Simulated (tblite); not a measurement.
**C₅H₁₆FNSi₂: geometry relaxation (part 1 of 3)**

- system: C₅H₁₆FNSi₂, SMILES CN(C)[SiH2][C@@H](F)CC[SiH3]
- method: GFN2-xTB geometry optimisation, gas phase (tblite 0.8.0)

It belongs to a series of runs on one base structure; here: H on C replaced by CH2SiH3.

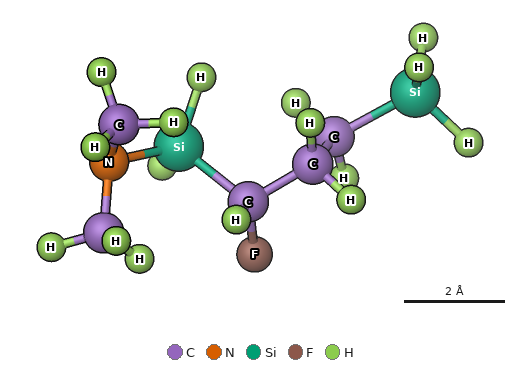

Fig. 1: The structure as given in the input (ball-and-stick view, seen at a tilt). Bond lengths as drawn: C–C 1.50 to 1.51 Å, C–F 1.38 Å, C–H 1.10 to 1.13 Å, C–N 1.45 to 1.46 Å, C–Si 1.87 to 1.88 Å, H–Si 1.45 to 1.48 Å and N–Si 1.79 Å.

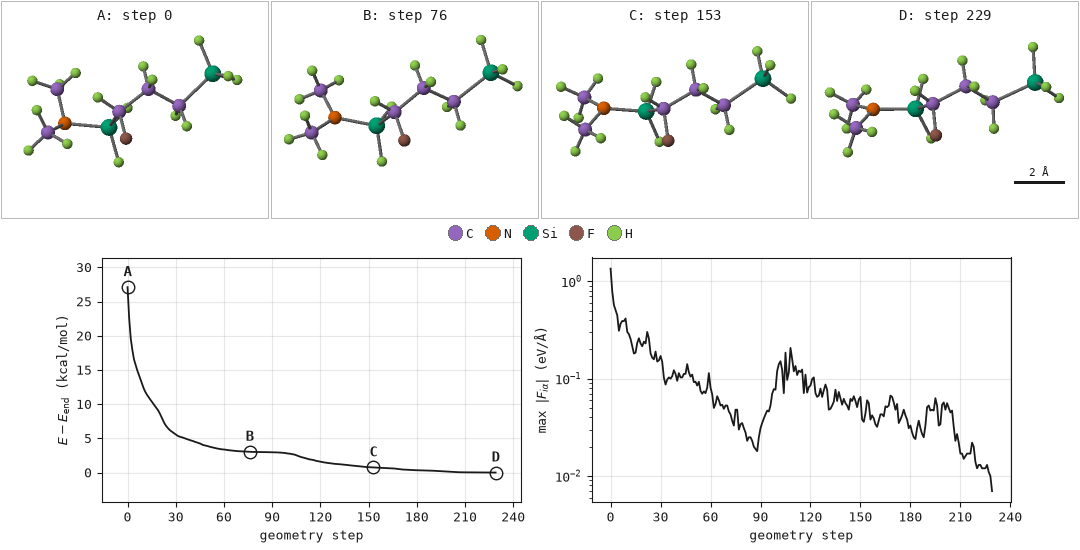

Fig. 2: Frames of the relaxation (ball-and-stick view, seen at a tilt) above the curves, on which the letters mark them (steps are counted from 0).

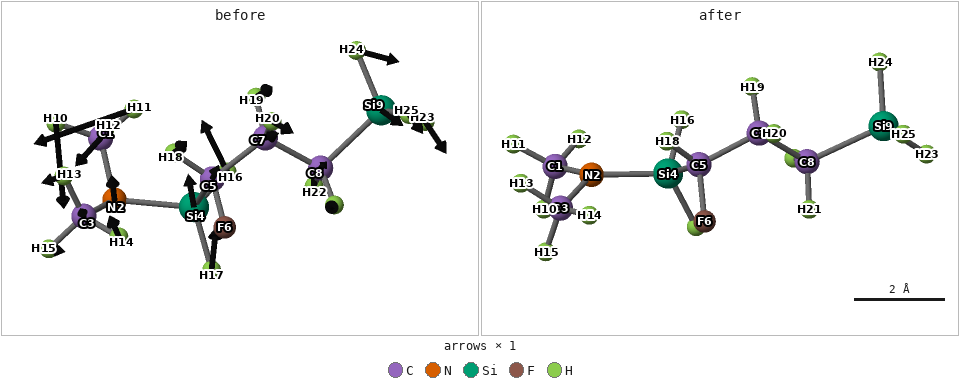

Fig. 3: Before (left) and after (right) the relaxation, at one scale (ball-and-stick view, seen at a tilt). The black arrows give the displacements, at true length. The largest move after the best rigid fit is that of H11, 2.48 Å. By element the largest moves are H 2.48 Å, C 0.96 Å, Si 0.77 Å, N 0.70 Å, F 0.15 Å. Distances before and after: N2–Si4 1.793 → 1.717 Å, Si4–C5 1.877 → 1.917 Å, C3–H14 1.120 → 1.085 Å, C7–H20 1.128 → 1.094 Å. Among the angles that change: C3–N2–Si4 110.9° → 123.0°, C1–N2–Si4 108.7° → 119.8°, N2–Si4–H16 112.8° → 105.2°. Over 229 geometry steps the energy falls by 27.1 kcal/mol. The largest force component goes from 1.4 to 0.007 eV/Å. (Atoms are counted from 1 in the order of the input.)

The input that produced these results follows, with the program's output.

### Input file
```
{"job": {"kind": "relax", "xc": "GFN2-xTB", "basis": "xTB"}, "charge": 0, "multiplicity": 1}
C     -2.697100     1.225500     0.371800
N     -2.574600     0.021400    -0.424900
C     -2.965700    -1.125900     0.390900
Si    -0.874700    -0.134700    -0.973700
C      0.083100    -0.833300     0.481400
F      0.354700    -2.155600     0.219600
C      1.363400    -0.087700     0.688200
C      2.271900    -0.155200    -0.510100
Si     3.807300     0.814700    -0.050400
H     -3.494100     1.187400     1.143200
H     -1.737700     1.384800     0.915300
H     -2.857100     2.119500    -0.266500
H     -3.102500    -0.808700     1.441400
H     -2.137200    -1.871500     0.280400
H     -3.913300    -1.503000    -0.032600
H     -0.282400     1.143200    -1.352100
H     -0.782800    -1.077100    -2.083400
H     -0.521600    -0.723300     1.403400
H      1.178800     0.973200     0.954400
H      1.851900    -0.531000     1.602600
H      2.589400    -1.203800    -0.692900
H      1.788800     0.248300    -1.426000
H      4.414000     1.401200    -1.243700
H      3.494300     1.853700     0.916800
H      4.732200    -0.137900     0.592200
```

The first line tells a small driver script what to run in tblite; the rest is the geometry in Å.

Run as:
```bash
OMP_NUM_THREADS=1 python <driver script> task.json out
```

### Output
```
step      E/eV     max force
  0    -815.03997    1.717
  1    -815.23587    0.913
  2    -815.36606    0.696
  3    -815.43839    0.712
  4    -815.49764    0.543
  5    -815.53072    0.430
  6    -815.56571    0.422
  7    -815.59424    0.419
  8    -815.62385    0.440
  9    -815.65262    0.434
 10    -815.68015    0.326
 11    -815.70269    0.319
 12    -815.72049    0.258
 13    -815.73577    0.222
 14    -815.75034    0.229
 15    -815.76432    0.231
 16    -815.77796    0.248
 17    -815.79140    0.295
 18    -815.80507    0.273
 19    -815.82064    0.251
 20    -815.83915    0.249
 21    -815.86072    0.277
 22    -815.88387    0.327
 23    -815.90404    0.276
 24    -815.91941    0.217
 25    -815.93228    0.226
 26    -815.94305    0.199
 27    -815.95166    0.203
 28    -815.95885    0.193
 29    -815.96576    0.164
 30    -815.97287    0.195
 31    -815.98087    0.156
 32    -815.98607    0.123
 33    -815.98945    0.107
 34    -815.99203    0.107
 35    -815.99534    0.117
 36    -815.99937    0.129
 37    -816.00340    0.114
 38    -816.00663    0.129
 39    -816.00941    0.118
 40    -816.01259    0.132
 41    -816.01664    0.159
 42    -816.02052    0.123
 43    -816.02363    0.104
 44    -816.02626    0.115
 45    -816.03054    0.133
 46    -816.03563    0.174
 47    -816.04035    0.156
 48    -816.04317    0.146
 49    -816.04532    0.139
 50    -816.04739    0.113
 51    -816.05126    0.111
 52    -816.05378    0.093
 53    -816.05649    0.095
 54    -816.05897    0.093
 55    -816.06130    0.086
 56    -816.06324    0.078
 57    -816.06513    0.091
 58    -816.06688    0.102
 59    -816.06771    0.147
 60    -816.06916    0.082
 61    -816.07010    0.069
 62    -816.07227    0.065
 63    -816.07347    0.072
 64    -816.07480    0.074
 65    -816.07585    0.064
 66    -816.07703    0.059
 67    -816.07817    0.057
 68    -816.07902    0.053
 69    -816.07962    0.070
 70    -816.08020    0.074
 71    -816.08107    0.057
 72    -816.08187    0.051
 73    -816.08244    0.042
 74    -816.08287    0.038
 75    -816.08329    0.055
 76    -816.08371    0.056
 77    -816.08404    0.035
 78    -816.08429    0.036
 79    -816.08448    0.038
 80    -816.08468    0.036
 81    -816.08488    0.030
 82    -816.08505    0.025
 83    -816.08523    0.028
 84    -816.08544    0.027
 85    -816.08564    0.028
 86    -816.08579    0.026
 87    -816.08590    0.023
 88    -816.08603    0.021
 89    -816.08622    0.033
 90    -816.08647    0.033
 91    -816.08672    0.037
 92    -816.08700    0.043
 93    -816.08735    0.050
 94    -816.08783    0.052
 95    -816.08848    0.055
 96    -816.08922    0.061
 97    -816.09010    0.080
 98    -816.09130    0.086
 99    -816.09307    0.105
100    -816.09486    0.130
101    -816.09540    0.147
102    -816.09782    0.183
103    -816.09961    0.125
104    -816.10140    0.087
105    -816.10572    0.227
106    -816.10935    0.122
107    -816.11312    0.149
108    -816.11685    0.244
109    -816.11917    0.162
110    -816.12199    0.145
111    -816.12504    0.180
112    -816.12872    0.117
113    -816.13096    0.121
114    -816.13264    0.117
115    -816.13417    0.127
116    -816.13615    0.082
117    -816.14010    0.111
118    -816.14224    0.083
119    -816.14470    0.091
120    -816.14663    0.086
121    -816.14819    0.113
122    -816.15016    0.110
123    -816.15204    0.073
124    -816.15337    0.070
125    -816.15474    0.084
126    -816.15612    0.097
127    -816.15758    0.076
128    -816.15902    0.083
129    -816.16002    0.087
130    -816.16057    0.079
131    -816.16153    0.052
132    -816.16230    0.057
133    -816.16318    0.071
134    -816.16415    0.072
135    -816.16520    0.084
136    -816.16642    0.066
137    -816.16774    0.080
138    -816.16901    0.079
139    -816.17004    0.077
140    -816.17094    0.068
141    -816.17183    0.061
142    -816.17293    0.063
143    -816.17412    0.062
144    -816.17526    0.074
145    -816.17663    0.078
146    -816.17808    0.076
147    -816.17920    0.062
148    -816.17992    0.087
149    -816.18047    0.063
150    -816.18100    0.067
151    -816.18168    0.043
152    -816.18214    0.043
153    -816.18281    0.054
154    -816.18345    0.062
155    -816.18412    0.059
156    -816.18471    0.038
157    -816.18520    0.042
158    -816.18557    0.039
159    -816.18584    0.034
160    -816.18607    0.037
161    -816.18635    0.040
162    -816.18673    0.044
163    -816.18721    0.047
164    -816.18780    0.050
165    -816.18854    0.069
166    -816.18949    0.072
167    -816.19076    0.065
168    -816.19225    0.079
169    -816.19371    0.077
170    -816.19485    0.062
171    -816.19568    0.048
172    -816.19630    0.057
173    -816.19696    0.049
174    -816.19750    0.049
175    -816.19795    0.047
176    -816.19845    0.065
177    -816.19912    0.047
178    -816.19974    0.043
179    -816.20010    0.040
180    -816.20035    0.046
181    -816.20065    0.039
182    -816.20105    0.029
183    -816.20121    0.028
184    -816.20150    0.033
185    -816.20170    0.038
186    -816.20195    0.037
187    -816.20219    0.028
188    -816.20251    0.031
189    -816.20292    0.044
190    -816.20346    0.071
191    -816.20409    0.074
192    -816.20475    0.056
193    -816.20538    0.060
194    -816.20600    0.061
195    -816.20660    0.081
196    -816.20724    0.068
197    -816.20784    0.043
198    -816.20836    0.048
199    -816.20883    0.075
200    -816.20935    0.080
201    -816.20990    0.065
202    -816.21060    0.068
203    -816.21118    0.064
204    -816.21190    0.050
205    -816.21244    0.052
206    -816.21297    0.037
207    -816.21328    0.024
208    -816.21344    0.028
209    -816.21352    0.022
210    -816.21360    0.019
211    -816.21367    0.018
212    -816.21379    0.017
213    -816.21387    0.018
214    -816.21399    0.019
215    -816.21409    0.019
216    -816.21418    0.020
217    -816.21429    0.029
218    -816.21441    0.029
219    -816.21453    0.018
220    -816.21462    0.014
221    -816.21468    0.016
222    -816.21474    0.016
223    -816.21480    0.017
224    -816.21486    0.018
225    -816.21493    0.017
226    -816.21499    0.017
227    -816.21503    0.015
228    -816.21507    0.011
229    -816.21510    0.009
```

### Trajectory as extended XYZ (Å, eV, eV/Å), 20 of the 230 frames kept, from step=0 to step=229
```
25
Properties=species:S:1:pos:R:3:forces:R:3 step=0 energy=-815.03997
C    -2.6971    1.2255    0.3718    0.3550   1.2260   0.3880
N    -2.5746    0.0214   -0.4249    1.0040   0.2590   0.1550
C    -2.9657   -1.1259    0.3909    0.3100  -0.5370  -0.5590
Si   -0.8747   -0.1347   -0.9737   -1.2940   0.2090  -1.1090
C     0.0831   -0.8333    0.4814   -0.3390   0.8010   0.3460
F     0.3547   -2.1556    0.2196   -0.0010  -0.5140   0.4350
C     1.3634   -0.0877    0.6882    0.5950   0.0320   1.3500
C     2.2719   -0.1552   -0.5101    0.4300  -0.3210  -0.4900
Si    3.8073    0.8147   -0.0504    0.9590  -0.0150  -0.1080
H    -3.4941    1.1874    1.1432    0.2580  -0.0760  -0.7310
H    -1.7377    1.3848    0.9153   -0.5850   0.3410   0.1260
H    -2.8571    2.1195   -0.2665    0.0000  -0.5620   0.2540
H    -3.1025   -0.8087    1.4414    0.1050  -0.5870  -0.4600
H    -2.1372   -1.8715    0.2804   -1.3110   0.0450   0.4850
H    -3.9133   -1.5030   -0.0326    0.3640  -0.1310   0.4190
H    -0.2824    1.1432   -1.3521   -0.2880   0.2170   0.0230
H    -0.7828   -1.0771   -2.0834   -0.1860  -0.0470   0.0170
H    -0.5216   -0.7233    1.4034    0.2260  -0.6410  -0.1160
H     1.1788    0.9732    0.9544   -0.2780  -0.5280  -0.2030
H     1.8519   -0.5310    1.6026   -0.0220   0.3080  -0.7920
H     2.5894   -1.2038   -0.6929   -0.5220   0.5290  -0.1040
H     1.7888    0.2483   -1.4260    0.2220  -0.4340   0.6280
H     4.4140    1.4012   -1.2437    0.0500   0.0270   0.0050
H     3.4943    1.8537    0.9168   -0.0340   0.2220   0.0920
H     4.7322   -0.1379    0.5922   -0.0180   0.1780  -0.0510
25
Properties=species:S:1:pos:R:3:forces:R:3 step=12 energy=-815.72049
C    -2.6862    1.2892    0.4029   -0.1120   0.0850   0.0530
N    -2.4259    0.0285   -0.2676   -0.1390   0.0700  -0.0640
C    -2.9912   -1.1485    0.3700   -0.0700   0.0520   0.0300
Si   -0.8942   -0.1584   -1.0311    0.0690  -0.0360   0.1450
C     0.1304   -0.8576    0.4621   -0.0280   0.0380  -0.0980
F     0.3674   -2.2281    0.2920    0.0810   0.2250   0.0640
C     1.4210   -0.1113    0.7346   -0.0490  -0.0340  -0.0170
C     2.3536   -0.1474   -0.4671    0.0480   0.0130   0.0790
Si    3.9433    0.8090   -0.0740    0.0130   0.1140   0.0770
H    -3.5835    1.2129    1.0033   -0.2560  -0.0210   0.0250
H    -1.8783    1.6146    1.0641    0.1200  -0.1640   0.1420
H    -2.8215    2.0911   -0.3174   -0.0910  -0.0380  -0.2370
H    -3.1352   -0.9652    1.4347   -0.0650  -0.0850   0.0830
H    -2.3391   -2.0155    0.2653    0.0020   0.0800  -0.0450
H    -3.9508   -1.4144   -0.0781   -0.1160   0.1200  -0.0010
H    -0.5026    1.1983   -1.4094    0.0770  -0.0510  -0.0270
H    -0.9405   -1.1119   -2.1301   -0.0200  -0.0500  -0.0080
H    -0.5163   -0.7847    1.3513    0.1620  -0.1660  -0.0250
H     1.1385    0.9185    0.9673    0.0380  -0.0010   0.0120
H     1.9251   -0.5245    1.6113    0.0160  -0.0630   0.0080
H     2.5474   -1.1965   -0.6930    0.0830   0.0500  -0.1280
H     1.8396    0.2836   -1.3299    0.0520  -0.0660   0.0330
H     4.5191    1.4212   -1.2671    0.0550  -0.0710  -0.0860
H     3.5797    1.8935    0.8467    0.0470   0.0260  -0.0010
H     4.8894   -0.0726    0.6045    0.0810  -0.0260  -0.0130
25
Properties=species:S:1:pos:R:3:forces:R:3 step=24 energy=-815.91941
C    -2.8856    1.3121    0.3959   -0.0130   0.1170   0.0170
N    -2.4539    0.0255   -0.1069   -0.0400   0.0830  -0.1520
C    -3.1899   -1.1197    0.3763    0.0030   0.0030   0.0420
Si   -0.9508   -0.2070   -0.9160   -0.0280  -0.0320   0.0870
C     0.2426   -0.9066    0.4525    0.1820   0.0690   0.0880
F     0.6078   -2.2257    0.1852   -0.1190  -0.1000  -0.1470
C     1.5287   -0.1381    0.7508    0.1230   0.1110   0.1080
C     2.5035   -0.0845   -0.4198   -0.0410  -0.0610  -0.0630
Si    4.1189    0.8636   -0.0708   -0.0360  -0.1220  -0.0790
H    -3.9093    1.2769    0.7635   -0.0830  -0.1720  -0.1030
H    -2.2634    1.6690    1.2214    0.0810  -0.0650   0.1000
H    -2.8386    2.0640   -0.3908    0.0240  -0.0400  -0.0860
H    -3.2735   -1.1194    1.4646    0.0290   0.0500   0.1390
H    -2.6744   -2.0307    0.0832   -0.0270  -0.0090  -0.0380
H    -4.2026   -1.1485   -0.0361   -0.0250   0.0750  -0.0560
H    -0.5274    1.0839   -1.4595    0.0200   0.0070   0.1420
H    -1.1309   -1.1750   -1.9998    0.0580  -0.0640   0.0840
H    -0.3310   -0.9733    1.3937    0.0310  -0.0080  -0.1140
H     1.2658    0.8807    1.0343   -0.1340   0.0640   0.0650
H     2.0037   -0.6094    1.6185    0.0890   0.0190  -0.0840
H     2.7474   -1.1018   -0.7278   -0.0500  -0.0440  -0.0170
H     1.9884    0.3787   -1.2649    0.0140  -0.0170  -0.0280
H     4.6811    1.2692   -1.3615   -0.0180   0.0810   0.0170
H     3.8066    2.0149    0.7750    0.0380   0.0710  -0.0040
H     5.1260    0.0253    0.5842   -0.0780  -0.0170   0.0820
```

A run of the GFN2-xTB geometry optimisation behind this (25 atoms in its input) took 4 s of wall time on one thread of Intel Xeon, with a peak memory of 0.18 GiB. The host was shared with other jobs, which can slow a run.
